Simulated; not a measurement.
# Sn: what a guessed cell relaxes into

Where does this trial cell of Sn go when cell and atoms are let free?

Program: an electronic-structure code. Level of theory: DFT PBE, scalar-relativistic, plane waves, PAW. These are calculated values, not measurements.

## (1) The structure to begin with

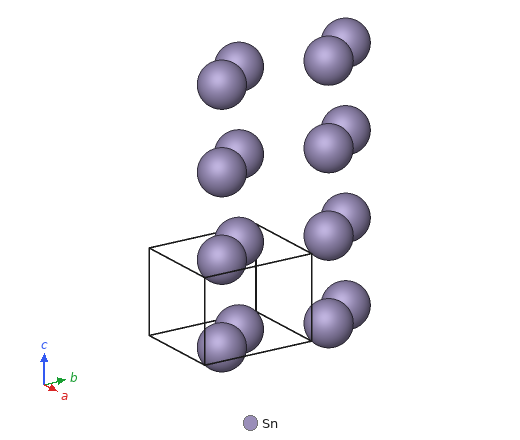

The starting structure, seen slightly off an axis (tin purple). 1×2×3 cells are drawn. Atoms on the faces are drawn again on the opposite ones.

Coordinates:

```
Sn
1.0
     5.04175    0.00000    0.00000
    -2.52088    4.36629    0.00000
     0.00000    0.00000    2.72356
Sn
2
Direct
  0.33333 0.66667 0.00000
  0.66667 0.33333 0.00000
```

Recipe of the guess: random cell by space group and Wyckoff sites (P6/mmm, No. 191). Its size is a rough estimate.

## (2) The guess as it stands, on a coarse mesh

input.yaml reads:

```yaml
crystal:
  lattice:
    - [5.04175287, 0.0, 0.0]
    - [-2.52087643, 4.36628606, 0.0]
    - [0.0, 0.0, 2.72355716]
  atoms:
    - { symbol: Sn, position: [0.33333333, 0.66666667, 0.0] }
    - { symbol: Sn, position: [0.66666667, 0.33333333, 0.0] }
basis:
  ecutwfc: 420
kpoints:
  mp_grid: { grid: [6, 6, 6] }
hamiltonian:
  xc: pbe
scf:
  occupations: { method: gaussian, width: 0.1 }
  lower_state_search: "off"
output:
  forces: true
  stress: true
  eigenvalues: true
```

Run with:

```sh
$ dft run input.yaml --threads 1 --pin off --max-ram 2560MiB --backend cpu --events-out ev --progress --plain --runs-dir out
```

Standard output, shortened:

```text
Warning: RAYON_NUM_THREADS=1 ignored (pool sized by the plan → 1); use --threads N
[...]
Pseudopotentials: kind: paw
Pseudopotential: Sn, paw, valence charge 14, recommended cutoff 420 eV (normal), Sn.paw
Functional definition: PBE
[...]
Crystal: 2 atoms, lattice volume = 59.956 Å³
Basis set: ecut = 420 eV, 1179 PW (Γ), exchange–correlation on 72×72×40 points (8 copies of the dense FFT grid, shifted against one another)
Bands: 18, of which v1, the nominal top of the filled ones, is band 14 counted from 1 (13 counted from 0)
Symmetry: 24 space group operations
Space group: P6/mmm (ITA 191), of the structure as read, at distance tolerance 3.9e-5 Å
k-points: 28 of 216
[...]
SCF iter   1: F=—  HF=-12047.419106 eV  |F-HF|=—  |Δ(HF+E_count)|=         —  Δρ=1.25e-3  dr2=8.02e-4  ethr=1.77e-3  ⟨swp⟩=5.8  Hψ=2576  notcnv=0
[...]
SCF iter   6: F=-12047.418410 eV  HF=-12047.418410 eV  |F-HF|=2.47e-9  |Δ(HF+E_count)|=   3.40e-8  Δρ=2.39e-6  dr2=3.26e-9  ethr=3.57e-10  ⟨swp⟩=6.4  Hψ=2492  notcnv=0
[...]
SCF converged after 6 iterations
Free energy (F): -12047.418410 eV
[...]
E sigma→0 (E₀):  -12047.411251 eV
Entropy (-TS):   -0.014319 eV (-7.160 meV/atom)
Fermi energy:    9.208990 eV
[...]
--- Forces (eV/Å), atoms counted from 1 ---
  atom   1  Sn    -0.00000000     0.00000000     0.00000000
  atom   2  Sn     0.00000000    -0.00000000    -0.00000000
[...]
--- Stress (GPa, compression-positive) ---
        5.077886      -0.000000       0.000000
       -0.000000       5.077886       0.000000
        0.000000       0.000000      26.909681
  P = ⅓ Tr σ = 12.3552 GPa (123.552 kbar)
--- Band table (eV; the first three rows and the last of 28) ---
  k-point 0: bands = ["-12.7388", "-12.5754", "-12.2302", "-12.2302", "-12.0713", "-12.0713", "-12.0108", "-12.0108", "-11.9124", "-11.9124", "-2.1005", "3.7913", "6.3881", "6.3881", "10.0426", "10.0426", "13.2625", "18.3048"]
[...]
```

Run time: 3.2 s. Hardware: 1 thread of Arm Neoverse N1, shared host; peak memory 0.31 GiB.

From the probe: pressure 12.4 GPa, largest force 0.00 eV/Å, gap on this mesh none (metal). A guess like this is first relaxed loosely on the coarse mesh.

## (3) Rough relaxation on the coarse mesh

input.yaml: that of step 2 with these lines changed.

```diff
@@ -21 +21,6 @@
   eigenvalues: true
+relax:
+  adjacent_minimum: "off"
+  f_tol: 0.04
+  max_steps: 70
+  cell: { stress_tol: 0.4 }
```

Run with:

```sh
$ dft run input.yaml --threads 1 --pin off --max-ram 2560MiB --backend cpu --events-out ev --progress --plain --runs-dir out
```

Standard output:

```text
Warning: RAYON_NUM_THREADS=1 ignored (pool sized by the plan → 1); use --threads N
Engine: dft, aarch64-unknown-linux-gnu
[... 3 set-up lines as earlier in the session ...]
  parameter kappa = 0.804
  parameter beta = 0.06672455060314922
  exchange = pbe_x(kappa = kappa, mu = beta*pi^2/3)
  correlation = pbe_c(beta = beta)
Crystal: 2 atoms, lattice volume = 59.956 Å³
Basis set: ecut = 420 eV, 1179 PW (Γ), exchange–correlation on 72×72×40 points (8 copies of the dense FFT grid, shifted against one another)
Bands: 18, of which v1, the nominal top of the filled ones, is band 14 counted from 1 (13 counted from 0)
[... 2 set-up lines as earlier in the session ...]
k-points: 28 of 216
Non-local potential: Sn, projectors of the file, l = 0: 2, l = 1: 2, l = 2: 2, l = 3: 2
PAW form: soft (Blöchl's): semilocal exchange-correlation on the pseudo side does not see the compensation charge
PAW one-centre angular grid: Sn, 590 points (default); XC on 64 Gauss nodes
Initial density: superposition of atomic densities (neutral atoms: chi_scale 0, normalization atom), corrected by the library's trained network
Initial wavefunctions: pseudopotential atomic-orbital guess
Functional: x = pbe(κ = 0.804, μ = 0.2195149727645171), c = pbe(β = 0.06672455060314922)
SCF iter   1: F=—  HF=-12047.419106 eV  |F-HF|=—  |Δ(HF+E_count)|=         —  Δρ=1.25e-3  dr2=8.02e-4  ethr=1.77e-3  ⟨swp⟩=5.8  Hψ=2576  notcnv=0
preconditioner: auto → LDOS  [metal: Δε(μ)=0.033 eV  Ē_g=20.569 eV  σ=0.100 eV  W_gap=0.18  n_scr=8 (ndim 8)  ℏωp=25.4 eV  f_vac=0.100  D(μ)=2.91/eV (n_scr^D=32)  β→1.0]
SCF iter   2: F=—  HF=-12047.418519 eV  |F-HF|=—  |Δ(HF+E_count)|=   5.87e-4  Δρ=1.16e-3  dr2=4.51e-4  ethr=2.86e-6  ⟨swp⟩=2.0  Hψ=1130  notcnv=0
SCF iter   3: F=—  HF=-12047.418385 eV  |F-HF|=—  |Δ(HF+E_count)|=   1.34e-4  Δρ=3.27e-4  dr2=4.11e-5  ethr=1.61e-6  ⟨swp⟩=2.0  Hψ=894  notcnv=0
SCF iter   4: F=—  HF=-12047.418408 eV  |F-HF|=—  |Δ(HF+E_count)|=   2.26e-5  Δρ=1.24e-4  dr2=7.11e-6  ethr=1.47e-7  ⟨swp⟩=2.8  Hψ=905  notcnv=0
SCF iter   5: F=—  HF=-12047.418410 eV  |F-HF|=—  |Δ(HF+E_count)|=   2.73e-6  Δρ=3.38e-5  dr2=4.66e-7  ethr=2.54e-8  ⟨swp⟩=2.9  Hψ=898  notcnv=0
SCF iter   6: F=-12047.418410 eV  HF=-12047.418410 eV  |F-HF|=2.48e-9  |Δ(HF+E_count)|=   3.39e-8  Δρ=2.39e-6  dr2=3.26e-9  ethr=3.57e-10  ⟨swp⟩=6.4  Hψ=2492  notcnv=0
SCF 1 converged in 6 iterations: F = -12047.418410 eV  dr2 = 3.26e-9
relax step   1: F+E_penalty+E_count = -12047.41841041 eV  Δ(F+E_penalty+E_count) = +0.000e0 eV  max|allowed force component| = 1.943e-16 eV/Å  Δτ_max = 0.0000 Å  P = +12.355 GPa  Ω = 59.956 Å³  (6 SCF iters, dr2 threshold 1.00e-7 eV, accepted)
Crystal: 2 atoms, lattice volume = 64.178 Å³
Basis set: ecut = 420 eV, 1263 PW (Γ), exchange–correlation on 72×72×40 points (8 copies of the dense FFT grid, shifted against one another)
Initial density: handed on by an earlier stage of this run
Initial wavefunctions: those handed on with the density
iter 1 solved again at ethr=1.70e-5 eV; its pass at ethr=3.10e-3 eV (dr2=4.77e-3 eV) is discarded
SCF iter   1: F=—  HF=-12047.846514 eV  |F-HF|=—  |Δ(HF+E_count)|=         —  Δρ=2.48e-3  dr2=4.86e-3  ethr=1.70e-5  ⟨swp⟩=1.7  Hψ=3566  notcnv=0
preconditioner: auto → LDOS  [insulator: Δε(μ)=0.140 eV  Ē_g=20.314 eV  σ=0.100 eV  W_gap=0.67  n_scr=8 (ndim 8)  ℏωp=24.5 eV  f_vac=0.113  D(μ)=1.25/eV (n_scr^D=6)  ε∞_Penn≈2.5  β→1.0]
SCF iter   2: F=—  HF=-12047.845047 eV  |F-HF|=—  |Δ(HF+E_count)|=   1.47e-3  Δρ=7.22e-4  dr2=1.25e-4  ethr=1.70e-5  ⟨swp⟩=2.1  Hψ=656  notcnv=0
SCF iter   3: F=—  HF=-12047.845213 eV  |F-HF|=—  |Δ(HF+E_count)|=   1.66e-4  Δρ=2.33e-4  dr2=2.37e-5  ethr=4.46e-7  ⟨swp⟩=2.0  Hψ=900  notcnv=0
SCF iter   4: F=—  HF=-12047.845203 eV  |F-HF|=—  |Δ(HF+E_count)|=   1.03e-5  Δρ=4.53e-5  dr2=2.01e-6  ethr=8.46e-8  ⟨swp⟩=2.0  Hψ=898  notcnv=0
SCF iter   5: F=—  HF=-12047.845202 eV  |F-HF|=—  |Δ(HF+E_count)|=   5.63e-7  Δρ=1.45e-5  dr2=2.13e-7  ethr=7.14e-10  ⟨swp⟩=7.0  Hψ=2333  notcnv=0
SCF iter   6: F=-12047.845202 eV  HF=-12047.845202 eV  |F-HF|=4.21e-9  |Δ(HF+E_count)|=   3.78e-8  Δρ=3.04e-6  dr2=1.18e-8  ethr=7.14e-10  ⟨swp⟩=4.6  Hψ=1635  notcnv=0
SCF 2 converged in 6 iterations: F = -12047.845202 eV  dr2 = 1.18e-8
relax step   2: F+E_penalty+E_count = -12047.84520214 eV  Δ(F+E_penalty+E_count) = -4.268e-1 eV  max|allowed force component| = 3.238e-17 eV/Å  Δτ_max = 0.0000 Å  P = +6.305 GPa  Ω = 64.178 Å³  energy of the carried Pulay correction = -1.276e-3 eV  (6 SCF iters, dr2 threshold 2.00e-7 eV, accepted)
Crystal: 2 atoms, lattice volume = 67.030 Å³
Basis set: ecut = 420 eV, 1311 PW (Γ), exchange–correlation on 72×72×40 points (8 copies of the dense FFT grid, shifted against one another)
iter 1 solved again at ethr=1.35e-5 eV; its pass at ethr=3.10e-3 eV (dr2=3.78e-3 eV) is discarded
SCF iter   1: F=—  HF=-12048.054957 eV  |F-HF|=—  |Δ(HF+E_count)|=         —  Δρ=2.00e-3  dr2=4.23e-3  ethr=1.35e-5  ⟨swp⟩=2.2  Hψ=3509  notcnv=0
preconditioner: auto → LDOS  [metal: Δε(μ)=0.081 eV  Ē_g=20.090 eV  σ=0.100 eV  W_gap=0.42  n_scr=8 (ndim 8)  ℏωp=24.0 eV  f_vac=0.115  D(μ)=0.99/eV (n_scr^D=6)  β→1.0]
SCF iter   2: F=—  HF=-12048.053774 eV  |F-HF|=—  |Δ(HF+E_count)|=   1.18e-3  Δρ=6.19e-4  dr2=1.48e-4  ethr=1.35e-5  ⟨swp⟩=2.0  Hψ=616  notcnv=0
SCF iter   3: F=—  HF=-12048.053936 eV  |F-HF|=—  |Δ(HF+E_count)|=   1.62e-4  Δρ=1.63e-4  dr2=1.56e-5  ethr=5.27e-7  ⟨swp⟩=2.3  Hψ=905  notcnv=0
SCF iter   4: F=—  HF=-12048.053935 eV  |F-HF|=—  |Δ(HF+E_count)|=   1.11e-6  Δρ=8.02e-5  dr2=3.23e-6  ethr=5.56e-8  ⟨swp⟩=2.0  Hψ=900  notcnv=0
SCF iter   5: F=-12048.053933 eV  HF=-12048.053933 eV  |F-HF|=1.54e-8  |Δ(HF+E_count)|=   1.99e-6  Δρ=4.97e-6  dr2=9.34e-9  ethr=7.14e-10  ⟨swp⟩=4.7  Hψ=2734  notcnv=0
SCF 3 converged in 5 iterations: F = -12048.053933 eV  dr2 = 9.34e-9
relax step   3: F+E_penalty+E_count = -12048.05393271 eV  Δ(F+E_penalty+E_count) = -2.087e-1 eV  max|allowed force component| = 1.272e-16 eV/Å  Δτ_max = 0.0000 Å  P = +2.948 GPa  Ω = 67.030 Å³  energy of the carried Pulay correction = -2.232e-3 eV  (5 SCF iters, dr2 threshold 2.00e-7 eV, accepted)
Crystal: 2 atoms, lattice volume = 69.573 Å³
Basis set: ecut = 420 eV, 1373 PW (Γ), exchange–correlation on 72×72×40 points (8 copies of the dense FFT grid, shifted against one another)
iter 1 solved again at ethr=4.02e-6 eV; its pass at ethr=3.10e-3 eV (dr2=1.13e-3 eV) is discarded
SCF iter   1: F=—  HF=-12048.112973 eV  |F-HF|=—  |Δ(HF+E_count)|=         —  Δρ=1.09e-3  dr2=1.34e-3  ethr=4.02e-6  ⟨swp⟩=2.2  Hψ=3501  notcnv=0
preconditioner: auto → LDOS  [metal: Δε(μ)=0.075 eV  Ē_g=19.941 eV  σ=0.100 eV  W_gap=0.37  n_scr=8 (ndim 8)  ℏωp=23.6 eV  f_vac=0.120  D(μ)=1.73/eV (n_scr^D=8)  β→1.0]
SCF iter   2: F=—  HF=-12048.112577 eV  |F-HF|=—  |Δ(HF+E_count)|=   3.95e-4  Δρ=3.46e-4  dr2=6.28e-5  ethr=4.02e-6  ⟨swp⟩=2.0  Hψ=620  notcnv=0
SCF iter   3: F=—  HF=-12048.112642 eV  |F-HF|=—  |Δ(HF+E_count)|=   6.44e-5  Δρ=7.36e-5  dr2=7.75e-6  ethr=2.24e-7  ⟨swp⟩=2.0  Hψ=621  notcnv=0
SCF iter   4: F=—  HF=-12048.112642 eV  |F-HF|=—  |Δ(HF+E_count)|=   5.81e-7  Δρ=3.45e-5  dr2=8.70e-7  ethr=2.77e-8  ⟨swp⟩=2.0  Hψ=880  notcnv=0
SCF iter   5: F=-12048.112642 eV  HF=-12048.112642 eV  |F-HF|=1.85e-8  |Δ(HF+E_count)|=   3.78e-7  Δρ=1.25e-5  dr2=8.44e-8  ethr=7.14e-10  ⟨swp⟩=6.8  Hψ=2499  notcnv=0
SCF 4 converged in 5 iterations: F = -12048.112642 eV  dr2 = 8.44e-8
relax step   4: F+E_penalty+E_count = -12048.11264193 eV  Δ(F+E_penalty+E_count) = -5.871e-2 eV  max|allowed force component| = 1.665e-16 eV/Å  Δτ_max = 0.0000 Å  P = +0.979 GPa  Ω = 69.573 Å³  energy of the carried Pulay correction = -2.984e-3 eV  (5 SCF iters, dr2 threshold 2.00e-7 eV, accepted)
Crystal: 2 atoms, lattice volume = 71.968 Å³
Basis set: ecut = 420 eV, 1409 PW (Γ), exchange–correlation on 72×72×40 points (8 copies of the dense FFT grid, shifted against one another)
iter 1 solved again at ethr=6.90e-6 eV; its pass at ethr=3.10e-3 eV (dr2=1.93e-3 eV) is discarded
SCF iter   1: F=—  HF=-12048.123021 eV  |F-HF|=—  |Δ(HF+E_count)|=         —  Δρ=1.30e-3  dr2=2.19e-3  ethr=6.90e-6  ⟨swp⟩=1.9  Hψ=3487  notcnv=0
preconditioner: auto → LDOS  [metal: Δε(μ)=0.024 eV  Ē_g=19.832 eV  σ=0.100 eV  W_gap=0.13  n_scr=8 (ndim 8)  ℏωp=23.2 eV  f_vac=0.120  D(μ)=1.97/eV (n_scr^D=8)  β→1.0]
SCF iter   2: F=—  HF=-12048.122184 eV  |F-HF|=—  |Δ(HF+E_count)|=   8.37e-4  Δρ=5.12e-4  dr2=1.07e-4  ethr=6.90e-6  ⟨swp⟩=2.0  Hψ=617  notcnv=0
SCF iter   3: F=—  HF=-12048.122340 eV  |F-HF|=—  |Δ(HF+E_count)|=   1.56e-4  Δρ=1.13e-4  dr2=1.37e-5  ethr=3.81e-7  ⟨swp⟩=2.0  Hψ=622  notcnv=0
SCF iter   4: F=-12048.122343 eV  HF=-12048.122343 eV  |F-HF|=2.15e-8  |Δ(HF+E_count)|=   2.92e-6  Δρ=1.69e-5  dr2=1.83e-7  ethr=7.14e-10  ⟨swp⟩=5.6  Hψ=2687  notcnv=0
SCF 5 converged in 4 iterations: F = -12048.122343 eV  dr2 = 1.83e-7
relax step   5: F+E_penalty+E_count = -12048.12234289 eV  Δ(F+E_penalty+E_count) = -9.701e-3 eV  max|allowed force component| = 9.252e-17 eV/Å  Δτ_max = 0.0000 Å  P = -0.522 GPa  Ω = 71.968 Å³  energy of the carried Pulay correction = -3.737e-3 eV  (4 SCF iters, dr2 threshold 2.00e-7 eV, accepted)
Crystal: 2 atoms, lattice volume = 71.171 Å³
Basis set: ecut = 420 eV, 1385 PW (Γ), exchange–correlation on 72×72×40 points (8 copies of the dense FFT grid, shifted against one another)
iter 1 solved again at ethr=4.86e-7 eV; its pass at ethr=3.10e-3 eV (dr2=1.36e-4 eV) is discarded
SCF iter   1: F=—  HF=-12048.125558 eV  |F-HF|=—  |Δ(HF+E_count)|=         —  Δρ=3.54e-4  dr2=1.50e-4  ethr=4.86e-7  ⟨swp⟩=2.8  Hψ=3419  notcnv=0
preconditioner: auto → LDOS  [metal: Δε(μ)=0.056 eV  Ē_g=19.868 eV  σ=0.100 eV  W_gap=0.29  n_scr=8 (ndim 8)  ℏωp=23.3 eV  f_vac=0.116  D(μ)=1.75/eV (n_scr^D=8)  β→1.0]
SCF iter   2: F=—  HF=-12048.125506 eV  |F-HF|=—  |Δ(HF+E_count)|=   5.13e-5  Δρ=1.21e-4  dr2=7.91e-6  ethr=4.86e-7  ⟨swp⟩=2.0  Hψ=620  notcnv=0
SCF iter   3: F=—  HF=-12048.125514 eV  |F-HF|=—  |Δ(HF+E_count)|=   8.05e-6  Δρ=3.06e-5  dr2=1.12e-6  ethr=2.83e-8  ⟨swp⟩=2.8  Hψ=833  notcnv=0
SCF iter   4: F=-12048.125514 eV  HF=-12048.125514 eV  |F-HF|=1.51e-7  |Δ(HF+E_count)|=   5.48e-8  Δρ=1.74e-5  dr2=1.48e-7  ethr=7.14e-10  ⟨swp⟩=7.1  Hψ=2518  notcnv=0
SCF 6 converged in 4 iterations: F = -12048.125514 eV  dr2 = 1.48e-7
relax step   6: F+E_penalty+E_count = -12048.12551413 eV  Δ(F+E_penalty+E_count) = -3.171e-3 eV  max|allowed force component| = 5.551e-17 eV/Å  Δτ_max = 0.0000 Å  P = -0.081 GPa  Ω = 71.171 Å³  energy of the carried Pulay correction = -3.495e-3 eV  (4 SCF iters, dr2 threshold 2.00e-7 eV, accepted)
Basis set: ecut = 420 eV, 1385 PW (Γ), exchange–correlation on 72×72×48 points (8 copies of the dense FFT grid, shifted against one another)
Initial wavefunctions: pseudopotential atomic-orbital guess (no wavefunctions were taken with the density)
iter 1 solved again at ethr=2.84e-7 eV; its pass at ethr=3.10e-3 eV (dr2=7.95e-5 eV) is discarded
SCF iter   1: F=—  HF=-12048.129852 eV  |F-HF|=—  |Δ(HF+E_count)|=         —  Δρ=1.53e-4  dr2=4.43e-6  ethr=2.84e-7  ⟨swp⟩=2.7  Hψ=3823  notcnv=0
preconditioner: auto → LDOS  [metal: Δε(μ)=0.054 eV  Ē_g=19.867 eV  σ=0.100 eV  W_gap=0.28  n_scr=8 (ndim 8)  ℏωp=23.3 eV  f_vac=0.116  D(μ)=1.76/eV (n_scr^D=8)  β→1.0]
SCF iter   2: F=—  HF=-12048.129859 eV  |F-HF|=—  |Δ(HF+E_count)|=   7.36e-6  Δρ=1.74e-5  dr2=1.35e-7  ethr=1.58e-8  ⟨swp⟩=2.5  Hψ=897  notcnv=0
SCF iter   3: F=—  HF=-12048.129858 eV  |F-HF|=—  |Δ(HF+E_count)|=   1.07e-6  Δρ=4.94e-6  dr2=1.12e-8  ethr=4.83e-10  ⟨swp⟩=2.0  Hψ=901  notcnv=0
SCF iter   4: F=—  HF=-12048.129858 eV  |F-HF|=—  |Δ(HF+E_count)|=  9.46e-10  Δρ=1.67e-6  dr2=2.48e-9  ethr=4.57e-12  ⟨swp⟩=6.4  Hψ=2360  notcnv=0
SCF iter   5: F=-12048.129858 eV  HF=-12048.129858 eV  |F-HF|=1.64e-10  |Δ(HF+E_count)|=  9.13e-10  Δρ=6.16e-7  dr2=3.85e-10  ethr=4.57e-12  ⟨swp⟩=4.3  Hψ=1565  notcnv=0
SCF 7 converged in 5 iterations: F = -12048.129858 eV  dr2 = 3.85e-10
relax step   7: F+E_penalty+E_count = -12048.12985791 eV  Δ(F+E_penalty+E_count) = -4.344e-3 eV  max|allowed force component| = 3.701e-17 eV/Å  Δτ_max = 0.0000 Å  P = -0.009 GPa  Ω = 71.171 Å³  stress off target by 1.63e-1 GPa  SCF on the basis re-selected at this cell (its energy is not comparable with the rows above)  (5 SCF iters)
basis re-selected at this cell: Δ(F+E_penalty+E_count) = -4.344e-3 eV, ΔP = +0.072 GPa vs the last step (what re-selecting the basis moved, of the pressure what is left beyond the Pulay correction that the steps carried, after the strain that the cell walked since its last selection, with what the two solves' SCF thresholds leave and, on support functions, any second-order correction that the steps lacked; it is no measure of the basis error at this ecutwfc). The dense FFT grid was sized anew with the basis: this SCF ran on 36×36×24 points, the steps before it on 36×36×20, so part of this shift can come from that change (see relax.cell in the input reference). This SCF's stress stands 1.63e-1 GPa from its target on what of the cell is left free (relax.cell.stress_tol is 4.00e-1 GPa) and its largest allowed force component is 3.70e-17 eV/Å (relax.f_tol is 4.00e-2 eV/Å): within both
SCF converged after 5 iterations
Free energy (F): -12048.129858 eV
Harris-Foulkes:  -12048.129858 eV  (|F-HF|=1.64e-10)
Internal energy: -12048.121059 eV  (E = F + TS)
E sigma→0 (E₀):  -12048.125458 eV
Entropy (-TS):   -0.008799 eV (-4.400 meV/atom)
Fermi energy:    7.189456 eV
--- Per-component energies (eV) ---
  E_band       = -259.675972
  E_kinetic    = 372.164430
  E_local      = -2342.637511  (includes V_loc(G=0)·N_el)
  E_nonlocal   = -64.708652
  E_hartree    = 1338.500108
  E_xc         = -764.107263
  E_vxc        = -190.713869  (∫ρ·V_xc dr)
  E_paw        = -8272.721260  (= ΣΔE_a)
  E_vpaw       = -710.779281  (= ΣTr[D̂ρ^β])
  E_aug_tail   = -0.000001  (compensation charges beyond the density's cutoff)
  E_ewald      = -2314.610909
  E_smearing   = -0.008799  (= −TS)
  E_closure    = 0.000000  (closes the sum)
  Σ components = -12048.129858   (vs F -12048.129858, Δ=0.00e0)
--- Forces (eV/Å), atoms counted from 1 ---
  atom   1  Sn     0.00000000    -0.00000000     0.00000000
  atom   2  Sn    -0.00000000     0.00000000    -0.00000000
  max |Σ_I F_I| component: 0.00e0 eV/Å
--- Stress (GPa, compression-positive) ---
       -0.094474      -0.000000       0.000000
       -0.000000      -0.094474       0.000000
        0.000000       0.000000       0.162638
  P = ⅓ Tr σ = -0.0088 GPa (-0.088 kbar)
--- Band table (eV; the first three rows and the last of 28) ---
  k-point 0: bands = ["-14.3673", "-14.2109", "-14.2109", "-14.1881", "-14.1251", "-14.1251", "-14.0689", "-14.0689", "-14.0258", "-14.0258", "-2.9605", "2.7487", "5.1965", "5.1965", "8.6807", "8.6807", "11.6583", "12.2482"]
  k-point 1: bands = ["-14.3069", "-14.2087", "-14.2087", "-14.1501", "-14.1501", "-14.1202", "-14.0672", "-14.0672", "-14.0445", "-14.0445", "-2.5503", "3.1552", "5.5852", "5.5852", "8.9578", "9.0841", "9.0841", "12.0563"]
  k-point 2: bands = ["-14.2069", "-14.2069", "-14.1969", "-14.1969", "-14.1857", "-14.0846", "-14.0846", "-14.0608", "-14.0608", "-13.9827", "-1.3767", "4.3981", "5.1624", "6.5769", "6.5769", "10.0863", "10.1903", "10.1903"]
  k-point 27: bands = ["-14.3169", "-14.2421", "-14.1958", "-14.1958", "-14.1657", "-14.1657", "-14.0875", "-13.9500", "-13.9500", "-13.9334", "1.5928", "1.5928", "4.8120", "4.8120", "5.6597", "10.4103", "11.5535", "11.5535"]
--- Relaxed structure (6 steps of the walk, 6 accepted, 1 SCFs on fresh bases) ---
  F+E_penalty+E_count = -12048.12985791 eV   max|allowed force component| = 3.701e-17 eV/Å   (the final SCF, on the basis selected at the relaxed cell)
  cell:  # Å, volume = 71.1705 Å³
    - [5.105912781193582, -2.9234873775048144e-9, -9.087767139378013e-27]
    - [-2.552956388064976, 4.421850179483042, 1.3745473033031662e-17]
    - [-3.395152135102533e-33, 8.574010256852178e-18, 3.152264858405268]
  atoms:
    - { symbol: Sn, position: [0.33333333333333326, 0.6666666666666665, -1.1555579666323415e-33] }
    - { symbol: Sn, position: [0.6666666666666665, 0.3333333333333332, 1.925929944387236e-34] }
```

It took 25 s on 1 thread of Arm Neoverse N1, shared host; peak memory 0.33 GiB.

Relaxation path:

```csv
step,energy from step 1 (eV/cell),largest force component (eV/Å),pressure (GPa),volume (Å³)
1,0.0000,0.0000,12.36,59.96
2,-0.4268,0.0000,6.31,64.18
3,-0.6355,0.0000,2.95,67.03
4,-0.6942,0.0000,0.98,69.57
5,-0.7039,0.0000,-0.52,71.97
6,-0.7071,0.0000,-0.08,71.17
7,-0.7114,0.0000,-0.01,71.17
```

Step 1 is the start. Step 7 repeats the geometry before it on a plane-wave basis chosen anew for that cell, so its energy need not be comparable with the rows above.

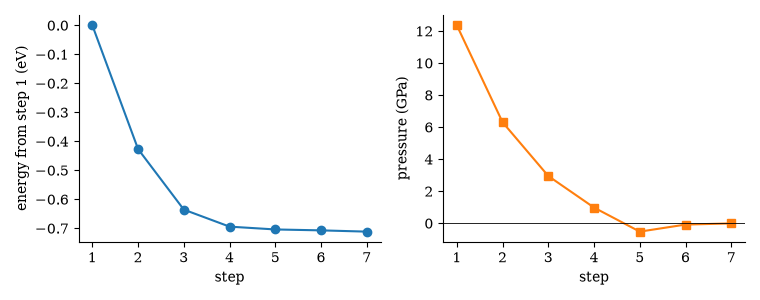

Energy and pressure along the relaxation.

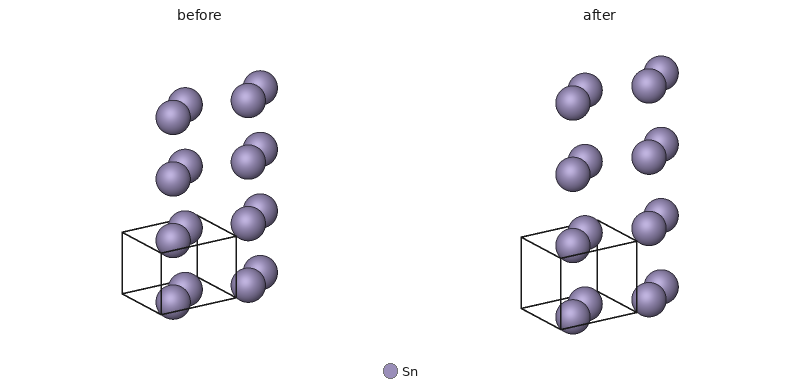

Before and after, at one scale.

|  | before | after | change |
| --- | --- | --- | --- |
| a (Å) | 5.042 | 5.106 | +1.3 % |
| b (Å) | 5.042 | 5.106 | +1.3 % |
| c (Å) | 2.724 | 3.152 | +15.7 % |
| volume (Å³/atom) | 29.98 | 35.59 | +18.7 % |
| shortest distance (Å) | 2.724 | 2.948 | +8.2 % |
| space group (0.01 Å) | P6/mmm | P6/mmm | same |

Forces and stress were held to the start's 24 operations: a distortion of lower symmetry was not tested.

[end of part 1 of 2]
